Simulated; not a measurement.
# 6 H2O + 1 CO2 in a periodic box: molecular dynamics, part 2 of 3

The plan is to see how the packed molecules move, order and perhaps react. The start is relaxed first. Runs: 300 steps of 0.5 fs under a Langevin thermostat at 400 K; 400 steps of 0.75 fs at constant energy, with velocities drawn for 400 K. The molecules were packed at random to 1.027 g/cm³.

DFT PBE+D3(BJ), plane waves, PAW, scalar-relativistic, no spin polarisation. Earlier steps stand in the parts before.

### 6 Frames and traces

The trajectory, every 22 steps (energies from step 0); msd is the mean square displacement from the start, the centre of mass held:

| time (fs) | T (K) | potential energy change (meV/atom) | msd H (Å²) | msd O (Å²) | msd C (Å²) |
| --- | --- | --- | --- | --- | --- |
| 0.0 | 381 | 0.0 | 0.000 | 0.000 | 0.000 |
| 11.0 | 329 | 22.5 | 0.022 | 0.008 | 0.006 |
| 22.0 | 362 | 29.2 | 0.056 | 0.030 | 0.003 |
| 33.0 | 329 | 35.5 | 0.087 | 0.063 | 0.008 |
| 44.0 | 342 | 27.9 | 0.121 | 0.092 | 0.005 |
| 55.0 | 279 | 31.2 | 0.142 | 0.121 | 0.010 |
| 66.0 | 266 | 42.0 | 0.172 | 0.143 | 0.024 |
| 77.0 | 396 | 40.8 | 0.259 | 0.168 | 0.028 |
| 88.0 | 405 | 36.8 | 0.316 | 0.197 | 0.027 |
| 99.0 | 376 | 39.8 | 0.334 | 0.230 | 0.039 |
| 110.0 | 235 | 41.3 | 0.354 | 0.257 | 0.066 |
| 121.0 | 304 | 47.8 | 0.348 | 0.260 | 0.064 |
| 132.0 | 319 | 43.6 | 0.362 | 0.262 | 0.047 |
| 143.0 | 386 | 48.4 | 0.375 | 0.245 | 0.041 |
| 150.0 | 623 | 31.8 | 0.384 | 0.249 | 0.046 |

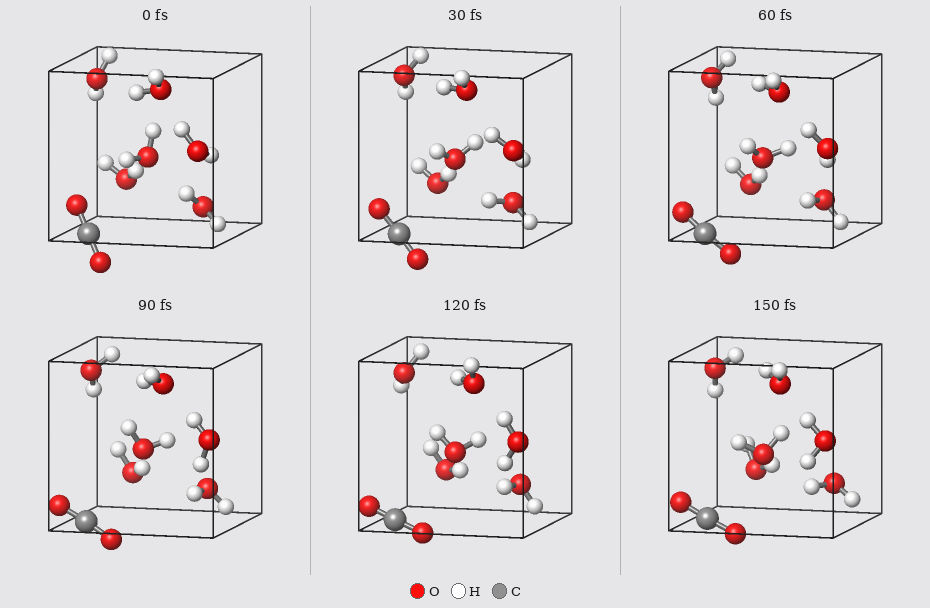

Six frames of the run, seen slightly off an axis. Each atom of the cell is drawn once. Atoms are followed across the cell's faces. Sticks are the contacts of the first frame, kept unless stretched by 40 %.

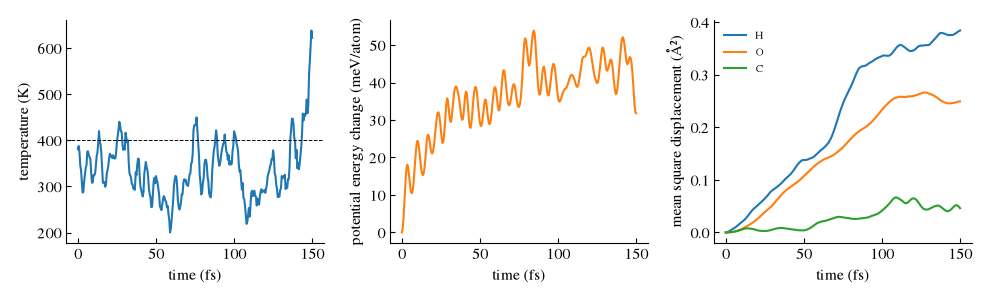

Time series of the run, each on its own scale. The dashed line is the set temperature.

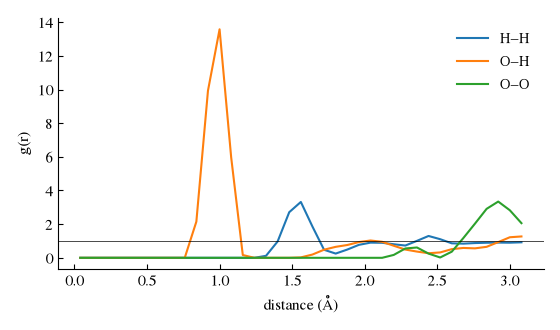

Pair distribution functions over the second half of the run, in bins of 0.08 Å, lightly smoothed, out to 3.1 Å.

First peaks of g(r) (not always the tallest), and, where a minimum follows, the mean number of second-named atoms round a first-named one up to the next minimum:

| pair | peak (Å) | height | minimum (Å) | neighbours |
| --- | --- | --- | --- | --- |
| H–H | 1.56 | 3.3 | 1.80 | 1.0 |
| O–H | 1.00 | 13.6 | 1.24 | 1.5 |

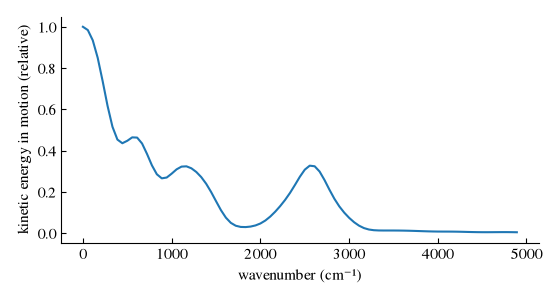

Power spectrum of the mass-weighted velocities; a run of 150 fs resolves no finer than about 440 cm⁻¹.

### 7 Frames from the trajectory

Positions (Å) and forces (eV/Å):

```xyz
21
Lattice="6.266 0.000 0.000 0.000 6.266 0.000 0.000 0.000 6.266" Properties=species:S:1:pos:R:3:forces:R:3 pbc="T T T" time_fs=30.0 T=380 dE=0.6971
O     1.913    0.358    5.404    1.292    0.839    2.517
H     1.294    0.809    6.056    0.664   -0.276    0.404
H     1.328    0.251    4.708   -1.877   -0.739   -3.031
O     2.855    2.576    2.534   -2.253    1.256   -1.552
H     2.611    3.274    3.151    0.040    0.170    0.299
H     3.551    2.100    2.900    2.149   -1.463    1.339
O     6.855    1.251    1.260   -0.265    0.316   -0.095
H     7.476    1.845    1.731    0.011   -0.362    0.155
H     6.676    0.483    1.842    0.314    0.093    0.145
O     1.848    4.499    0.865    0.332    1.227   -1.177
H     2.249    5.236    0.237   -0.889   -1.797    1.173
H     2.468    3.761    1.011    0.281    0.429   -0.161
O     5.829    3.894    5.571    0.072    0.283   -0.381
H     5.578    2.960    5.606   -0.090    0.064   -0.118
H     6.623    3.941    6.136    0.515    0.415    0.366
O     5.973    5.723    3.434    0.434    0.437   -0.196
H     5.121    5.813    2.981   -0.030   -0.395    0.244
H     5.990    4.904    3.981   -0.441   -0.064    0.122
C     4.303    0.872    6.174    0.972   -0.344    0.172
O     4.531    1.644    5.304   -0.866   -1.129    0.757
O     4.250    0.092    7.059   -0.366    1.038   -0.982
21
Lattice="6.266 0.000 0.000 0.000 6.266 0.000 0.000 0.000 6.266" Properties=species:S:1:pos:R:3:forces:R:3 pbc="T T T" time_fs=60.0 T=226 dE=0.8090
O     2.016    0.300    5.330   -1.628   -0.548   -2.703
H     1.432    0.747    5.962   -0.342    0.543    0.921
H     1.394    0.278    4.501    1.532   -0.081    1.704
O     2.895    2.501    2.585   -0.092    0.675    0.145
H     2.605    3.385    2.937    0.533   -1.086   -0.032
H     3.644    2.154    3.115   -0.523    0.432    0.036
O     6.851    1.363    1.222    0.779    0.749    0.401
H     7.551    1.905    1.684   -0.365   -0.152   -0.616
H     6.765    0.661    1.880   -0.391   -0.706    0.227
O     1.889    4.547    0.972    1.048    0.191   -0.817
H     2.002    5.199    0.201   -0.070   -0.417    0.788
H     2.813    4.191    1.071   -1.039    0.171   -0.231
O     5.912    4.015    5.520   -0.121    1.427   -0.992
H     5.582    3.170    5.749   -1.148   -1.727    0.031
H     6.696    4.024    6.048    1.619    0.448    1.025
O     5.824    5.830    3.494   -0.317    0.895   -1.023
H     5.034    5.599    2.958    0.636    0.038    0.438
H     5.938    5.145    4.166   -0.275   -0.933    0.486
C     4.470    0.765    6.205   -1.713    1.091   -0.472
O     4.434    1.725    5.486    0.749   -2.149    1.432
O     4.251   -0.141    6.931    1.129    1.140   -0.749
21
Lattice="6.266 0.000 0.000 0.000 6.266 0.000 0.000 0.000 6.266" Properties=species:S:1:pos:R:3:forces:R:3 pbc="T T T" time_fs=90.0 T=356 dE=0.8936
O     1.911    0.245    5.213   -0.284    0.555    0.029
H     1.427    0.899    5.769    0.053   -0.237    0.123
H     1.336    0.174    4.429   -0.180   -0.309   -0.137
O     2.899    2.524    2.545    1.117   -2.269    0.201
H     2.519    3.322    2.844   -0.850    1.855    0.704
H     3.231    2.067    3.363   -0.324    0.411   -0.836
O     6.760    1.420    1.278   -0.138   -1.124    1.230
H     7.478    1.983    1.578    0.849    0.966   -0.113
H     6.757    0.860    2.113   -0.498    0.294   -1.147
O     1.891    4.670    1.030   -2.596   -0.787    1.194
H     1.770    5.338    0.366   -0.034    1.217   -1.084
H     2.783    4.441    0.963    2.558   -0.646   -0.214
O     5.903    4.165    5.459    0.606   -0.820    0.209
H     5.427    3.304    5.459    0.398    0.519    0.176
H     6.784    3.984    5.892   -0.873    0.205   -0.232
O     5.758    5.873    3.434    0.630    2.555   -2.061
H     5.705    5.544    2.515   -0.270   -0.550    0.858
H     5.578    5.248    4.116   -0.042   -1.976    1.020
C     4.348    0.777    6.266    0.734   -0.537   -0.019
O     4.478    1.770    5.666   -0.541    0.233   -0.164
O     4.338   -0.252    6.814   -0.317    0.447    0.265
21
Lattice="6.266 0.000 0.000 0.000 6.266 0.000 0.000 0.000 6.266" Properties=species:S:1:pos:R:3:forces:R:3 pbc="T T T" time_fs=120.0 T=286 dE=1.0347
O     1.712    0.304    5.094    0.459    1.247    2.426
H     1.219    0.804    5.831    0.665   -0.541   -1.007
H     1.024   -0.009    4.523   -0.992   -0.368   -1.218
O     2.944    2.609    2.438   -0.966    0.748    0.895
H     2.375    3.320    2.850    0.702   -0.690   -0.451
H     2.882    1.913    3.119    0.251   -0.104   -0.054
O     6.651    1.515    1.372    1.206    1.007    0.037
H     7.342    2.248    1.486   -0.888   -1.206   -0.132
H     6.768    0.970    2.178   -0.161    0.088   -0.120
O     1.801    4.755    1.171    0.071   -0.821    0.718
H     1.795    5.304    0.386    0.218    0.859   -0.906
H     2.723    4.427    1.202   -0.423    0.060   -0.104
O     5.938    4.203    5.479   -1.198   -0.481   -1.651
H     5.330    3.432    5.574    0.597    0.483    0.236
H     6.504    4.274    6.229    0.831   -0.316    1.357
O     5.866    5.861    3.373    0.077    1.966    0.659
H     5.846    5.358    2.573   -0.023   -1.160   -0.551
H     5.808    5.331    4.192   -0.264   -1.137   -0.161
C     4.347    0.731    6.332    0.033    3.850   -1.406
O     4.373    1.790    5.889    0.099    2.308   -1.277
O     4.252   -0.286    6.771   -0.293   -5.791    2.709
21
Lattice="6.266 0.000 0.000 0.000 6.266 0.000 0.000 0.000 6.266" Properties=species:S:1:pos:R:3:forces:R:3 pbc="T T T" time_fs=150.0 T=623 dE=0.6679
O     1.715    0.337    5.265    0.309   -0.739   -2.085
H     1.142    0.957    5.688   -0.895    1.076    1.052
H     1.242    0.206    4.384    0.401   -0.282    1.075
O     3.046    2.572    2.371   -0.324    0.044    1.770
H     2.738    3.160    3.133    0.676   -1.069   -1.059
H     3.296    1.706    2.810   -0.338    1.214   -0.455
O     6.740    1.539    1.401   -0.766   -0.818    1.224
H     7.271    2.296    1.681    0.378    0.145    0.087
H     6.480    1.106    2.278    0.241    0.473   -1.366
O     1.580    4.837    1.186    0.366   -0.554    0.019
H     1.893    5.614    0.672   -0.257   -0.234   -0.073
H     2.330    4.202    1.140   -0.288    0.351    0.121
O     5.961    4.068    5.457    0.449    1.035   -1.767
H     5.449    3.405    5.860   -1.344   -1.650    0.853
H     6.670    4.248    6.069    0.980    0.558    0.912
O     5.786    5.731    3.396    0.799   -0.919   -0.801
H     6.278    5.216    2.685   -0.600    0.708    0.687
H     5.677    5.032    4.111    0.207    0.525   -0.091
C     4.218    0.783    6.360    0.098    1.809   -0.528
O     4.267    1.863    5.848   -0.157   -2.188    0.700
O     4.165   -0.249    6.909    0.067    0.513   -0.278
```

On run 1: Against a set 400 K the second half averages 351 K with a spread of 74 K (in equilibrium 21 atoms would scatter by about 71 K, over a far longer run). Over the second half H atoms stand 0.6 Å (root mean square) from where they began, and the farthest move is 1.4 Å.

### 8 Run 2

400 steps of 0.75 fs at constant energy, with velocities drawn for 400 K, starting from the last frame of an earlier run, with new velocities. H is given a mass of 2.014 u.

File input.yaml:

```yaml
crystal:
  lattice:
    - [6.265827, 0.0, 0.0]
    - [0.0, 6.265827, 0.0]
    - [0.0, 0.0, 6.265827]
  atoms:
    - { symbol: O, position: [0.27366262, 0.05373356, 0.84022442] }
    - { symbol: H, position: [0.1822496, 0.15266417, 0.90781579] }
    - { symbol: H, position: [0.19823158, 0.03282373, 0.69970777] }
    - { symbol: O, position: [0.48611936, 0.41054949, 0.37845511] }
    - { symbol: H, position: [0.43702179, 0.50440716, 0.5000269] }
    - { symbol: H, position: [0.52602295, 0.27219879, 0.44848908] }
    - { symbol: O, position: [1.07575326, 0.24564335, 0.22367002] }
    - { symbol: H, position: [1.16035712, 0.36650879, 0.26826578] }
    - { symbol: H, position: [1.03412656, 0.17651963, 0.36357462] }
    - { symbol: O, position: [0.25217091, 0.77202353, 0.18923055] }
    - { symbol: H, position: [0.30216683, 0.89594693, 0.10730607] }
    - { symbol: H, position: [0.37192805, 0.67069371, 0.18189807] }
    - { symbol: O, position: [0.95138933, 0.64918338, 0.87096706] }
    - { symbol: H, position: [0.86968653, 0.54342402, 0.93521353] }
    - { symbol: H, position: [1.06450588, 0.6780491, 0.96862319] }
    - { symbol: O, position: [0.9234929, 0.91465543, 0.54194591] }
    - { symbol: H, position: [1.00187811, 0.83240643, 0.42856923] }
    - { symbol: H, position: [0.90604863, 0.80315543, 0.6561342] }
    - { symbol: C, position: [0.67321884, 0.124956, 1.01497067] }
    - { symbol: O, position: [0.68094879, 0.29727363, 0.93333938] }
    - { symbol: O, position: [0.66463014, -0.0397306, 1.10264018] }
basis:
  ecutwfc: 420.0
kpoints:
  mp_grid: { grid: [1, 1, 1] }
hamiltonian:
  xc: pbe
  dispersion: d3bj
scf:
  occupations: { method: fermi_dirac, width: 0.02 }
  lower_state_search: "off"
md:
  timestep: 0.75
  n_steps: 400
  ensemble: nve
  temperature: 400.0
  initial_velocities: maxwell_boltzmann
  seed: 456950
  masses: [{ species: H, mass: 2.014 }]
```

Launch:

```sh
$ dft run input.yaml --threads 1 --pin off --max-ram 3072MiB --backend cpu --events-out ev --progress --plain --runs-dir out
```

Output, shortened:

```text
Warning: md: disabling space-group detection — thermal motion breaks the input geometry's symmetry, so no spatial operation reduces the k-mesh or symmetrises the density; time reversal is kept, so that k and −k are solved as one point where they differ and the mesh holds both, and exact [...]
Warning: RAYON_NUM_THREADS=1 ignored (pool sized by the plan → 1); use --threads N
[...]
Pseudopotentials: kind: paw
Pseudopotential: O, paw, valence charge 6, recommended cutoff 420 eV (normal), O.paw
Pseudopotential: H, paw, valence charge 1, recommended cutoff 420 eV (normal), H.paw
[...]
md step     6: t =     4.50 fs  T =   302.3 K  F+E_penalty+E_count = -4982.04643573 eV  E_kin = 0.781606 eV  conserved = -4981.26482982 eV  (5 SCF iters)
[...]
md step     9: t =     6.75 fs  T =   326.2 K  F+E_penalty+E_count = -4982.11182314 eV  E_kin = 0.843258 eV  conserved = -4981.26856558 eV  (5 SCF iters)
[...]
md step    12: t =     9.00 fs  T =   308.8 K  F+E_penalty+E_count = -4982.06244059 eV  E_kin = 0.798367 eV  conserved = -4981.26407407 eV  (4 SCF iters)
md step    13: t =     9.75 fs  T =   317.6 K  F+E_penalty+E_count = -4982.08479583 eV  E_kin = 0.820951 eV  conserved = -4981.26384497 eV  (5 SCF iters)
```

### 9 More of the same log: dynamics from the last frame of the run before

Output, continued, shortened:

```text
md step    14: t =    10.50 fs  T =   343.9 K  F+E_penalty+E_count = -4982.15560361 eV  E_kin = 0.889128 eV  conserved = -4981.26647518 eV  (5 SCF iters)
[...]
md step    28: t =    21.00 fs  T =   317.5 K  F+E_penalty+E_count = -4982.08924683 eV  E_kin = 0.820713 eV  conserved = -4981.26853392 eV  (5 SCF iters)
[...]
  atom   4  O      0.20944344    -0.29655659    -0.88413672
  atom   5  H     -0.43247763    -0.38567211     0.19072287
  atom   6  H     -0.17640931     0.34693158     0.62030709
  atom   7  O      1.85434838     1.00333472    -0.83823034
  atom   8  H     -1.66129468     0.11335527    -0.53522633
[...]
--- MD trajectory: 400 steps, t = 0.0 → 300.0 fs ---
  final state: T = 425.4 K   F+E_penalty+E_count = -4982.36630476 eV   E_kin = 1.099858 eV
  conserved energy: peak-to-peak 1.353e-2 eV (6.441e-4 eV/atom) over 300.0 fs
```

It took 7.7 min on 1 thread of an Arm CPU, shared host; peak memory 0.39 GiB.

### 10 The trajectory

The trajectory, every 16 steps (energies from step 0); msd is the mean square displacement from the start, the centre of mass held:

| time (fs) | T (K) | potential energy change (meV/atom) | total energy change (meV/atom) | msd H (Å²) | msd O (Å²) | msd C (Å²) |
| --- | --- | --- | --- | --- | --- | --- |
| 0.0 | 400 | 0.0 | 0.00 | 0.000 | 0.000 | 0.000 |
| 12.0 | 395 | 0.6 | -0.06 | 0.033 | 0.004 | 0.001 |
| 24.0 | 346 | 6.7 | 0.00 | 0.101 | 0.017 | 0.002 |
| 36.0 | 326 | 9.3 | 0.21 | 0.156 | 0.039 | 0.002 |
| 48.0 | 340 | 7.5 | 0.12 | 0.223 | 0.066 | 0.009 |
| 60.0 | 391 | 1.1 | -0.07 | 0.266 | 0.101 | 0.020 |
| 72.0 | 420 | -2.5 | -0.08 | 0.339 | 0.138 | 0.034 |
| 84.0 | 368 | 3.9 | 0.02 | 0.388 | 0.179 | 0.068 |
| 96.0 | 436 | -4.5 | -0.01 | 0.407 | 0.227 | 0.116 |
| 108.0 | 454 | -6.7 | -0.05 | 0.450 | 0.289 | 0.162 |
| 120.0 | 360 | 5.0 | 0.11 | 0.537 | 0.357 | 0.183 |
| 132.0 | 316 | 10.5 | 0.17 | 0.646 | 0.429 | 0.207 |
| 144.0 | 334 | 8.2 | 0.09 | 0.721 | 0.489 | 0.233 |
| 156.0 | 331 | 8.7 | 0.15 | 0.714 | 0.558 | 0.250 |
| 168.0 | 432 | -3.8 | 0.16 | 0.649 | 0.614 | 0.219 |
| 180.0 | 448 | -5.8 | 0.13 | 0.655 | 0.682 | 0.177 |
| 192.0 | 450 | -6.1 | 0.03 | 0.728 | 0.727 | 0.146 |
| 204.0 | 393 | 1.1 | 0.17 | 0.846 | 0.777 | 0.160 |
| 216.0 | 453 | -6.4 | 0.11 | 0.934 | 0.818 | 0.108 |
| 228.0 | 395 | 0.7 | 0.14 | 0.993 | 0.875 | 0.067 |
| 240.0 | 446 | -5.6 | 0.06 | 1.033 | 0.921 | 0.101 |
| 252.0 | 384 | 2.1 | 0.11 | 1.152 | 0.975 | 0.211 |
| 264.0 | 460 | -7.4 | 0.04 | 1.391 | 1.012 | 0.173 |
| 276.0 | 452 | -6.3 | 0.16 | 1.610 | 1.061 | 0.118 |
| 288.0 | 454 | -6.5 | 0.12 | 1.766 | 1.082 | 0.181 |
| 300.0 | 425 | -3.0 | 0.09 | 1.827 | 1.109 | 0.317 |

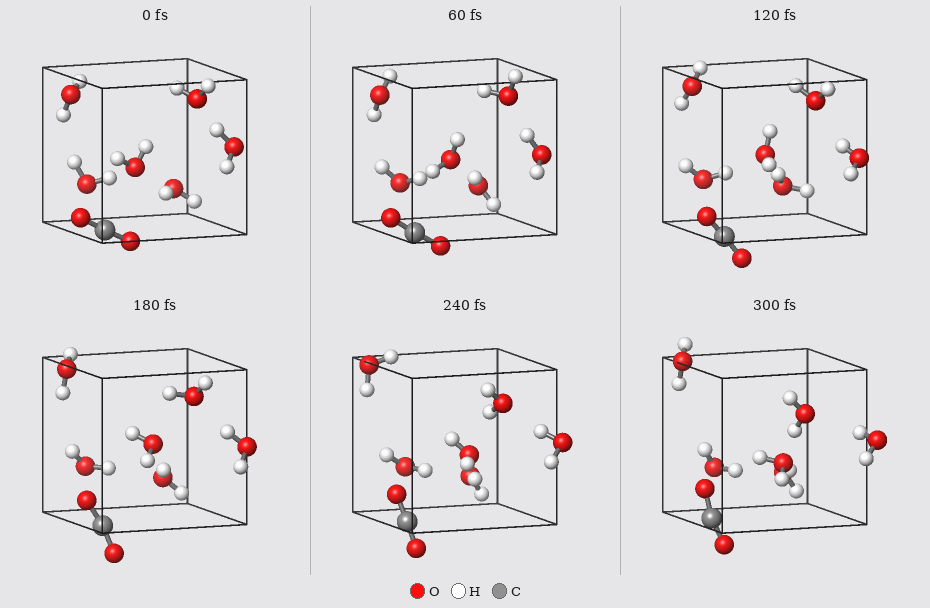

The system at six times, viewed slightly off an axis. Each atom of the cell is drawn once. Atoms are followed across the cell's faces. Sticks are the contacts of the first frame, kept unless stretched by 40 %.

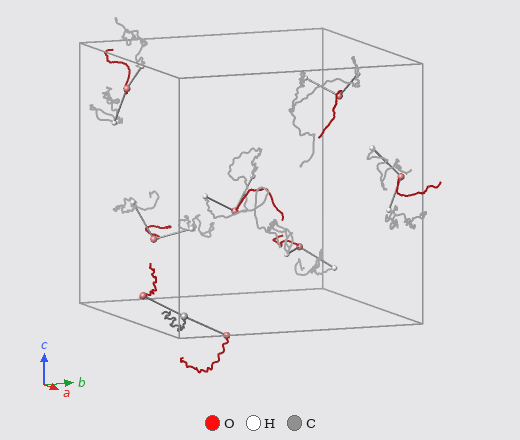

The track of every atom over the whole run, drawn from its starting place (pale balls).

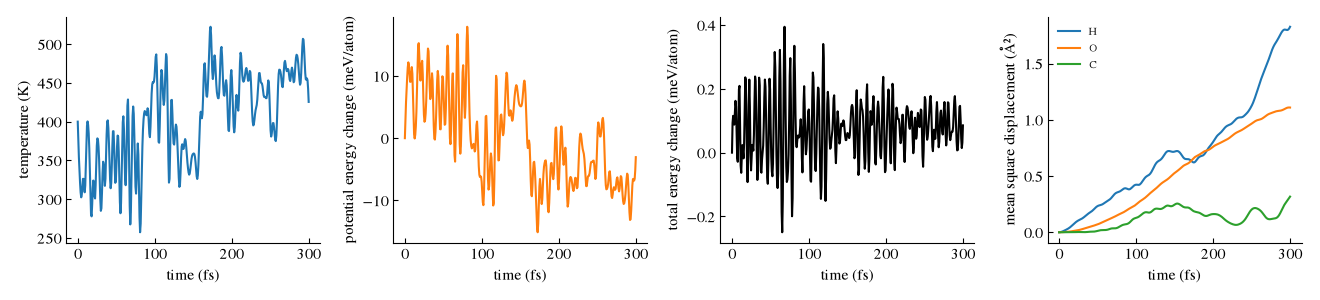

Traces against time; each panel has its own scale.

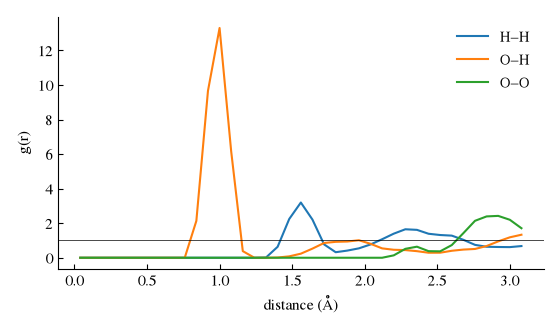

Pair distribution functions over the second half of the run, in bins of 0.08 Å, lightly smoothed, out to 3.1 Å.

First peaks of g(r) (not always the tallest), and, where a minimum follows, the mean number of second-named atoms round a first-named one up to the next minimum:

| pair | peak (Å) | height | minimum (Å) | neighbours |
| --- | --- | --- | --- | --- |
| H–H | 1.56 | 3.2 | 1.80 | 1.0 |
| O–H | 1.00 | 13.3 | 1.24 | 1.5 |

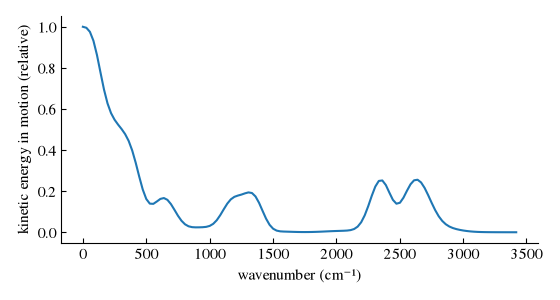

Power spectrum of the mass-weighted velocities; a run of 300 fs resolves no finer than about 220 cm⁻¹.

[end of part 2 of 3]
